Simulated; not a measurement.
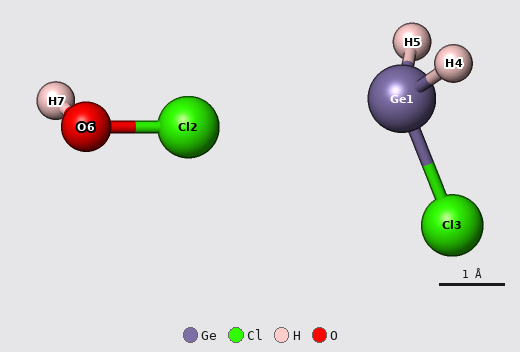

Figure 1. The starting structure (ball-and-stick view, seen at a tilt; atoms are numbered from 1 in the order of the input). Sticks mark near contacts.

# Run report: GeH₃Cl₂O, geometry relaxation (part 1 of 2)

GeH₃Cl₂O, multiplicity 2, computed with UKS BHLYP-D4/def2-SVP.

It belongs to a series of runs on one base structure; here: end point B relaxed. Figures and captions count atoms from 1; the log counts them from 0 in places.

Input:
```yaml
crystal:
  periodic: [false, false, false]
  atoms:
    - { symbol: Ge, position_ang: [-0.023634, 0.017414, -0.321678] }
    - { symbol: Cl, position_ang: [0.058067, -0.008289, 3.09599] }
    - { symbol: Cl, position_ang: [2.03886, -0.005999, -0.977116] }
    - { symbol: H, position_ang: [-0.677452, 1.293246, -0.876416] }
    - { symbol: H, position_ang: [-0.696433, -1.25817, -0.856434] }
    - { symbol: O, position_ang: [-0.126905, 0.014639, 4.724422] }
    - { symbol: H, position_ang: [-0.453404, -0.853942, 4.966633] }
magnetization:
  spin_polarized: true
  initial_magnetization: 1
basis:
  gaussian: { orbitals: def2-SVP }
hamiltonian:
  xc: { name: BHLYP }
  dispersion: d4
relax:
  f_tol: 0.03
  max_steps: 50
```

Machine: 4 threads of Arm Neoverse V1, 24 GiB of memory available, shared host.

Run as:
```bash
dft run input.yaml --threads 4 --pin off --max-ram 5120MiB --backend cpu --events-out ev --progress --plain --runs-dir out
```

Output:
```
The last accepted step is kept in [file] (removed where the run ends without a failure and the disk answers)
Engine: dft, aarch64-unknown-linux-gnu
Functional definition: BHLYP
  parameter a = 0.5
  exchange = (1 - a)*b88_x + a*exact_x
  correlation = lyp_c
992 factors; integrals over basis functions are off by at most 2.5e-4 eV
mean field evaluation 1: about -83636.4609 eV, gradient 2.4e1 eV
mean field evaluation 2: about -83636.1134 eV, gradient 2.7e1 eV
mean field evaluation 4: about -83638.7581 eV, gradient 8.7e-1 eV
mean field evaluation 8: about -83638.8023 eV, gradient 2.9e-2 eV
mean field evaluation 16: about -83638.8023 eV, gradient 1.2e-4 eV
mean field -83638.80231830 eV, -3073.6692927812 hartree, gradient 6.3e-5 eV, S^2 0.752855; 0 other end points of the search recorded, 0 dependent functions left out
the calculation of the forces begins
reference -83638.80248947 eV, -3073.6692990716 hartree; 39, 38 occupied and 58, 59 virtual orbitals, 992 factors
relax step   1: F+E_penalty+E_count = -83638.98171082 eV  Δ(F+E_penalty+E_count) = +0.000e0 eV  max|allowed force component| = 1.544e0 eV/Å  Δτ_max = 0.0000 Å  (36 SCF iters, accepted)
these checks for a lower state are left out or cut short: starts, cluster_reference, orbital_swaps, neighbouring_geometries, increment
992 factors; integrals over basis functions are off by at most 2.5e-4 eV
mean field -83638.82254144 eV, -3073.6700359677 hartree, gradient 1.3e-5 eV, S^2 0.754585; 0 other end points of the search recorded, 0 dependent functions left out
[... from here on the field's lines of each further geometry are left out, up to the last ...]
relax step   2: F+E_penalty+E_count = -83639.01229548 eV  Δ(F+E_penalty+E_count) = -3.058e-2 eV  max|allowed force component| = 1.156e0 eV/Å  Δτ_max = 0.1504 Å  (43 SCF iters, accepted)
relax step   3: F+E_penalty+E_count = -83639.03967154 eV  Δ(F+E_penalty+E_count) = -2.738e-2 eV  max|allowed force component| = 1.694e-1 eV/Å  Δτ_max = 0.1284 Å  (43 SCF iters, accepted)
relax step   4: F+E_penalty+E_count = -83639.02140422 eV  Δ(F+E_penalty+E_count) = +1.827e-2 eV  max|allowed force component| = 1.727e0 eV/Å  Δτ_max = 0.1951 Å  (44 SCF iters, rejected (line search))
relax step   5: F+E_penalty+E_count = -83639.04652252 eV  Δ(F+E_penalty+E_count) = -6.851e-3 eV  max|allowed force component| = 4.418e-1 eV/Å  Δτ_max = 0.0972 Å  (43 SCF iters, accepted)
relax step   6: F+E_penalty+E_count = -83639.06475990 eV  Δ(F+E_penalty+E_count) = -1.824e-2 eV  max|allowed force component| = 6.575e-1 eV/Å  Δτ_max = 0.0994 Å  (45 SCF iters, accepted)
relax step   7: F+E_penalty+E_count = -83639.14502271 eV  Δ(F+E_penalty+E_count) = -8.026e-2 eV  max|allowed force component| = 1.802e0 eV/Å  Δτ_max = 0.1446 Å  (45 SCF iters, accepted)
relax step   8: F+E_penalty+E_count = -83639.58637561 eV  Δ(F+E_penalty+E_count) = -4.414e-1 eV  max|allowed force component| = 4.403e0 eV/Å  Δτ_max = 0.1980 Å  (51 SCF iters, accepted)
relax step   9: F+E_penalty+E_count = -83640.59405538 eV  Δ(F+E_penalty+E_count) = -1.008e0 eV  max|allowed force component| = 2.760e0 eV/Å  Δτ_max = 0.1940 Å  (63 SCF iters, accepted)
relax step  10: F+E_penalty+E_count = -83640.99809712 eV  Δ(F+E_penalty+E_count) = -4.040e-1 eV  max|allowed force component| = 9.210e-1 eV/Å  Δτ_max = 0.1990 Å  (103 SCF iters, accepted)
relax step  11: F+E_penalty+E_count = -83641.11282476 eV  Δ(F+E_penalty+E_count) = -1.147e-1 eV  max|allowed force component| = 7.431e-1 eV/Å  Δτ_max = 0.1914 Å  (108 SCF iters, accepted)
relax step  12: F+E_penalty+E_count = -83641.17576002 eV  Δ(F+E_penalty+E_count) = -6.294e-2 eV  max|allowed force component| = 8.169e-2 eV/Å  Δτ_max = 0.1999 Å  (115 SCF iters, accepted)
relax step  13: F+E_penalty+E_count = -83641.18126372 eV  Δ(F+E_penalty+E_count) = -5.504e-3 eV  max|allowed force component| = 5.245e-1 eV/Å  Δτ_max = 0.1077 Å  (110 SCF iters, accepted)
relax step  14: F+E_penalty+E_count = -83641.19909039 eV  Δ(F+E_penalty+E_count) = -1.783e-2 eV  max|allowed force component| = 7.743e-2 eV/Å  Δτ_max = 0.1887 Å  (121 SCF iters, accepted)
relax step  15: F+E_penalty+E_count = -83641.20108970 eV  Δ(F+E_penalty+E_count) = -1.999e-3 eV  max|allowed force component| = 8.694e-2 eV/Å  Δτ_max = 0.0305 Å  (124 SCF iters, accepted)
relax step  16: F+E_penalty+E_count = -83641.05963113 eV  Δ(F+E_penalty+E_count) = +1.415e-1 eV  max|allowed force component| = 2.360e0 eV/Å  Δτ_max = 0.1957 Å  (185 SCF iters, rejected (line search))
relax step  17: F+E_penalty+E_count = -83641.20830026 eV  Δ(F+E_penalty+E_count) = -7.211e-3 eV  max|allowed force component| = 8.107e-2 eV/Å  Δτ_max = 0.0978 Å  (121 SCF iters, accepted)
relax step  18: F+E_penalty+E_count = -83641.21161647 eV  Δ(F+E_penalty+E_count) = -3.316e-3 eV  max|allowed force component| = 4.632e-1 eV/Å  Δτ_max = 0.0988 Å  (140 SCF iters, accepted)
relax step  19: F+E_penalty+E_count = -83641.22211596 eV  Δ(F+E_penalty+E_count) = -1.050e-2 eV  max|allowed force component| = 2.571e-1 eV/Å  Δτ_max = 0.0830 Å  (133 SCF iters, accepted)
relax step  20: F+E_penalty+E_count = -83641.23718668 eV  Δ(F+E_penalty+E_count) = -1.507e-2 eV  max|allowed force component| = 2.214e-1 eV/Å  Δτ_max = 0.1901 Å  (127 SCF iters, accepted)
relax step  21: F+E_penalty+E_count = -83641.19660914 eV  Δ(F+E_penalty+E_count) = +4.058e-2 eV  max|allowed force component| = 1.884e0 eV/Å  Δτ_max = 0.1950 Å  (114 SCF iters, rejected (line search))
relax step  22: F+E_penalty+E_count = -83641.25150019 eV  Δ(F+E_penalty+E_count) = -1.431e-2 eV  max|allowed force component| = 1.908e-1 eV/Å  Δτ_max = 0.0975 Å  (123 SCF iters, accepted)
relax step  23: F+E_penalty+E_count = -83641.26647150 eV  Δ(F+E_penalty+E_count) = -1.497e-2 eV  max|allowed force component| = 1.577e-1 eV/Å  Δτ_max = 0.0999 Å  (107 SCF iters, accepted)
relax step  24: F+E_penalty+E_count = -83641.27816970 eV  Δ(F+E_penalty+E_count) = -1.170e-2 eV  max|allowed force component| = 1.251e-1 eV/Å  Δτ_max = 0.0972 Å  (65 SCF iters, accepted)
relax step  25: F+E_penalty+E_count = -83641.27624147 eV  Δ(F+E_penalty+E_count) = +1.928e-3 eV  max|allowed force component| = 1.371e0 eV/Å  Δτ_max = 0.1980 Å  (100 SCF iters, rejected (line search))
relax step  26: F+E_penalty+E_count = -83641.28903188 eV  Δ(F+E_penalty+E_count) = -1.086e-2 eV  max|allowed force component| = 3.045e-1 eV/Å  Δτ_max = 0.0990 Å  (63 SCF iters, accepted)
relax step  27: F+E_penalty+E_count = -83641.30033795 eV  Δ(F+E_penalty+E_count) = -1.131e-2 eV  max|allowed force component| = 4.138e-1 eV/Å  Δτ_max = 0.0953 Å  (66 SCF iters, accepted)
relax step  28: F+E_penalty+E_count = -83641.31772598 eV  Δ(F+E_penalty+E_count) = -1.739e-2 eV  max|allowed force component| = 1.411e-1 eV/Å  Δτ_max = 0.1152 Å  (68 SCF iters, accepted)
relax step  29: F+E_penalty+E_count = -83641.34268403 eV  Δ(F+E_penalty+E_count) = -2.496e-2 eV  max|allowed force component| = 6.332e-1 eV/Å  Δτ_max = 0.1958 Å  (64 SCF iters, accepted)
relax step  30: F+E_penalty+E_count = -83641.36354012 eV  Δ(F+E_penalty+E_count) = -2.086e-2 eV  max|allowed force component| = 9.516e-1 eV/Å  Δτ_max = 0.1951 Å  (66 SCF iters, accepted)
relax step  31: F+E_penalty+E_count = -83641.40025256 eV  Δ(F+E_penalty+E_count) = -3.671e-2 eV  max|allowed force component| = 5.582e-1 eV/Å  Δτ_max = 0.1972 Å  (67 SCF iters, accepted)
relax step  32: F+E_penalty+E_count = -83641.42015104 eV  Δ(F+E_penalty+E_count) = -1.990e-2 eV  max|allowed force component| = 2.639e-1 eV/Å  Δτ_max = 0.1957 Å  (64 SCF iters, accepted)
relax step  33: F+E_penalty+E_count = -83641.42965268 eV  Δ(F+E_penalty+E_count) = -9.502e-3 eV  max|allowed force component| = 1.599e-1 eV/Å  Δτ_max = 0.1132 Å  (102 SCF iters, accepted)
relax step  34: F+E_penalty+E_count = -83641.43470011 eV  Δ(F+E_penalty+E_count) = -5.047e-3 eV  max|allowed force component| = 8.461e-2 eV/Å  Δτ_max = 0.0680 Å  (101 SCF iters, accepted)
relax step  35: F+E_penalty+E_count = -83641.43652205 eV  Δ(F+E_penalty+E_count) = -1.822e-3 eV  max|allowed force component| = 7.299e-2 eV/Å  Δτ_max = 0.0449 Å  (103 SCF iters, accepted)
the calculation of the forces begins
reference -83641.20723811 eV, -3073.7576719540 hartree; 39, 38 occupied and 58, 59 virtual orbitals, 989 factors
relax step  36: F+E_penalty+E_count = -83641.43670342 eV  Δ(F+E_penalty+E_count) = -1.814e-4 eV  max|allowed force component| = 5.858e-3 eV/Å  Δτ_max = 0.0097 Å  (94 SCF iters, accepted)
989 factors; integrals over basis functions are off by at most 7.0e-4 eV
mean field evaluation 576: about -83641.2071 eV, gradient 9.3e-6 eV
```

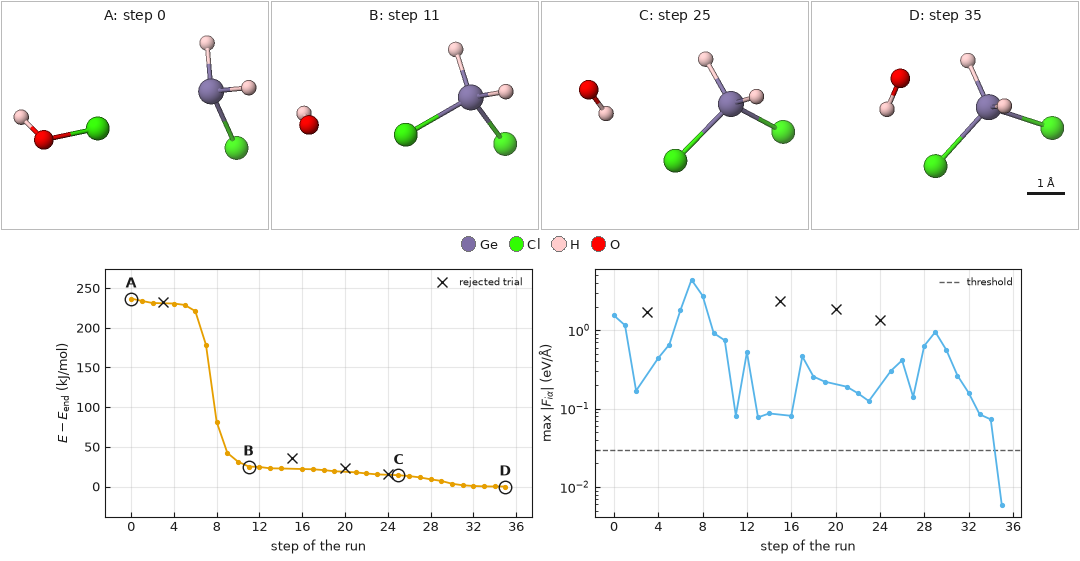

Figure 2. Frames of the relaxation (ball-and-stick view, seen at a tilt) above the curves, on which the letters mark them (the first geometry is step 0 here and step 1 in the log).

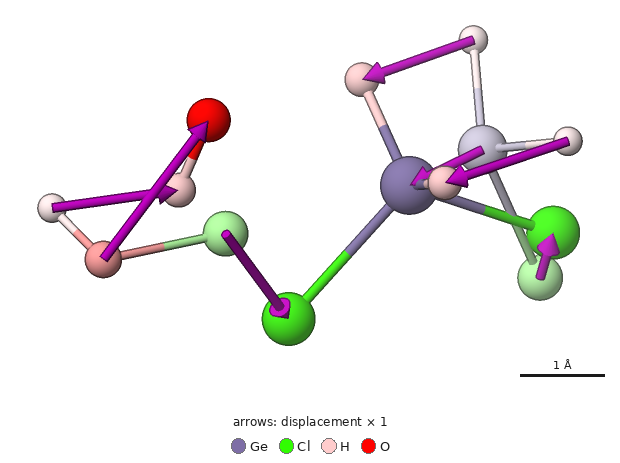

Figure 3. Start (faint) and end (solid) with the displacements as pink arrows, at true length (ball-and-stick view, seen at a tilt). The two geometries are laid on each other by the best rigid fit. O6 moves most after the best rigid fit: 2.09 Å. By element the largest moves are O 2.09 Å, Cl 1.77 Å, H 1.62 Å, Ge 0.98 Å. Distances before and after: Cl2–O6 1.639 → 3.178 Å, Ge1–Cl2 3.419 → 2.171 Å, Ge1–H4 1.537 → 1.515 Å, O6–H7 0.959 → 0.971 Å. New bonds form: Ge1–Cl2 (3.42 → 2.17 Å). Bonds break: Cl2–O6 (1.64 → 3.18 Å). Among the angles that change: H4–Ge1–H5 112.1° → 118.3°. The energy falls by 236.9 kJ/mol in 35 geometry steps. Largest force component: 1.5 eV/Å at the start, 0.0059 eV/Å at the end. The line search rejected the trial steps at points 3, 15, 20, 24 (counted from 0) and went back. (Atoms are counted from 1 in the order of the input.)

```
mean field -83641.20708444 eV, -3073.7576663067 hartree, gradient 4.0e-7 eV, S^2 0.752756; 3 other end points of the search recorded, 0 dependent functions left out
the calculation of the forces begins
reference -83641.20723811 eV, -3073.7576719540 hartree; 39, 38 occupied and 58, 59 virtual orbitals, 989 factors
Total energy: -83641.43685709 eV, -3073.7661102959 hartree
Atom 0 at     0.150726    -0.112174     0.612777 Å, force    -0.001221    -0.001221    -0.005858 eV/Å
Atom 1 at     1.660726     0.228812     2.135059 Å, force     0.001748     0.000306     0.001938 eV/Å
Atom 2 at     1.176407     0.025068    -1.276415 Å, force    -0.000897     0.000131     0.002835 eV/Å
Atom 3 at    -0.853421     1.021272     0.670651 Å, force    -0.000349     0.000614     0.000903 eV/Å
Atom 4 at    -0.359769    -1.532089     0.752876 Å, force     0.000259    -0.000340     0.000425 eV/Å
Atom 5 at    -1.268001    -0.306474     3.247047 Å, force    -0.001279    -0.000065    -0.001576 eV/Å
Atom 6 at    -0.387570    -0.125516     3.613405 Å, force     0.001740     0.000575     0.001333 eV/Å
Dipole moment:    -0.199061    -0.031711     0.220301 e Å
```

Trajectory as extended XYZ (Å, eV, eV/Å), 36 frames, from step=1 to step=36:
```
7
Properties=species:S:1:pos:R:3:forces:R:3 step=1 energy=-83638.98171
Ge   -0.0236    0.0174   -0.3217   -0.0045  -0.0020   0.0567
Cl    0.0581   -0.0083    3.0960    0.1600  -0.0404  -1.5406
Cl    2.0389   -0.0060   -0.9771    0.0037  -0.0019  -0.0136
H    -0.6775    1.2932   -0.8764    0.0036   0.0022  -0.0009
H    -0.6964   -1.2582   -0.8564    0.0031   0.0002  -0.0009
O    -0.1269    0.0146    4.7244   -0.1792   0.0374   1.5442
H    -0.4534   -0.8539    4.9666    0.0133   0.0045  -0.0448
7
Properties=species:S:1:pos:R:3:forces:R:3 step=2 energy=-83639.01229
Ge   -0.0283    0.0130   -0.2143    0.0286  -0.0016  -0.0771
Cl    0.0576   -0.0140    2.9457    0.1002  -0.0529  -1.0501
Cl    2.0300   -0.0166   -0.8845    0.0028  -0.0038   0.0011
H    -0.6745    1.2906   -0.7747   -0.0062   0.0009   0.0367
H    -0.7037   -1.2582   -0.7565   -0.0068  -0.0025   0.0291
O    -0.1513    0.0366    4.5912   -0.1620  -0.0364   1.1564
H    -0.4107   -0.8526    4.8485    0.0434   0.0963  -0.0961
7
Properties=species:S:1:pos:R:3:forces:R:3 step=3 energy=-83639.03967
Ge   -0.0066    0.0067   -0.2208    0.0053   0.0045   0.0796
Cl   -0.0488    0.0412    2.8997   -0.0019  -0.0837   0.0103
Cl    2.0497   -0.0345   -0.8966   -0.0779  -0.0003  -0.0010
H    -0.6631    1.2968   -0.7393    0.0337  -0.0271  -0.0118
H    -0.7069   -1.2636   -0.7330    0.0337   0.0272  -0.0042
O    -0.1449    0.0305    4.6071   -0.0284  -0.0081   0.0966
H    -0.3603   -0.8782    4.8384    0.0356   0.0875  -0.1694
7
Properties=species:S:1:pos:R:3:forces:R:3 step=4 energy=-83639.02140 accepted=F
Ge   -0.0157    0.0094   -0.1350    0.0497  -0.0355   0.0508
Cl    0.0476   -0.0168    2.7891   -0.0808   0.1480  -0.1888
Cl    2.0294   -0.0500   -0.8335   -0.0045   0.0031  -0.0177
H    -0.6567    1.3052   -0.6558    0.0107  -0.0277   0.0546
H    -0.7221   -1.2543   -0.6511   -0.0018   0.0243   0.0310
O    -0.2928    0.0823    4.4910    0.0922  -1.7271   0.3723
H    -0.2706   -0.8770    4.7508   -0.0655   1.6149  -0.3023
7
Properties=species:S:1:pos:R:3:forces:R:3 step=5 energy=-83639.04652
Ge   -0.0061    0.0080   -0.1664   -0.2535  -0.0054   0.0935
Cl   -0.0126    0.0110    2.8324   -0.0109   0.0036  -0.1302
Cl    2.0233   -0.0423   -0.8585    0.2667  -0.0054  -0.0881
H    -0.6531    1.2995   -0.6912    0.0041  -0.0190   0.0358
H    -0.7068   -1.2585   -0.6847   -0.0033   0.0179   0.0306
O    -0.2100    0.0563    4.5397   -0.0626  -0.4335   0.2170
H    -0.3156   -0.8752    4.7840    0.0595   0.4418  -0.1587
7
Properties=species:S:1:pos:R:3:forces:R:3 step=6 energy=-83639.06476
Ge   -0.0033    0.0013   -0.1100    0.0277  -0.0054   0.0368
Cl   -0.0575    0.0371    2.7476    0.0504   0.0270  -0.4435
Cl    2.0391   -0.0538   -0.8212   -0.0799  -0.0003   0.0338
H    -0.6512    1.2975   -0.6198    0.0236  -0.0216   0.0361
H    -0.7150   -1.2620   -0.6188    0.0214   0.0182   0.0356
O    -0.2123    0.0613    4.4760   -0.0943  -0.6575   0.4485
H    -0.2807   -0.8825    4.7017    0.0511   0.6396  -0.1473
7
Properties=species:S:1:pos:R:3:forces:R:3 step=7 energy=-83639.14502
Ge   -0.0029   -0.0085   -0.0247   -0.0118   0.0265   0.2711
Cl   -0.0534    0.0830    2.6191    0.1922   0.0792  -1.8025
Cl    2.0303   -0.0723   -0.7475   -0.0771  -0.0051   0.0573
H    -0.6467    1.2954   -0.5146    0.0311  -0.0417   0.0511
H    -0.7234   -1.2709   -0.5181    0.0357   0.0322   0.0782
O    -0.2554    0.0661    4.3743   -0.1370  -1.0390   1.4488
H    -0.2293   -0.8940    4.5670   -0.0332   0.9479  -0.1040
7
Properties=species:S:1:pos:R:3:forces:R:3 step=8 energy=-83639.58638
Ge    0.0035   -0.0191    0.0515   -0.2600   0.1886   1.0436
Cl   -0.1183    0.1613    2.4491    0.2771   0.1765  -4.4030
Cl    2.0276   -0.0777   -0.6728   -0.1084  -0.0157   0.1489
H    -0.6512    1.2866   -0.4068    0.0860  -0.1091  -0.0288
H    -0.7134   -1.2961   -0.3976    0.1039   0.0778   0.1079
O    -0.1633    0.0630    4.3172   -0.2597  -1.7435   3.0836
H    -0.2657   -0.9192    4.4149    0.1612   1.4254   0.0478
```

Time and hardware: the BHLYP-D4/def2-SVP relaxation behind this (7 atoms in its input) took 3.3 min of wall time on 4 threads of Arm Neoverse V1. The machine was shared with other jobs. The program was a development build.
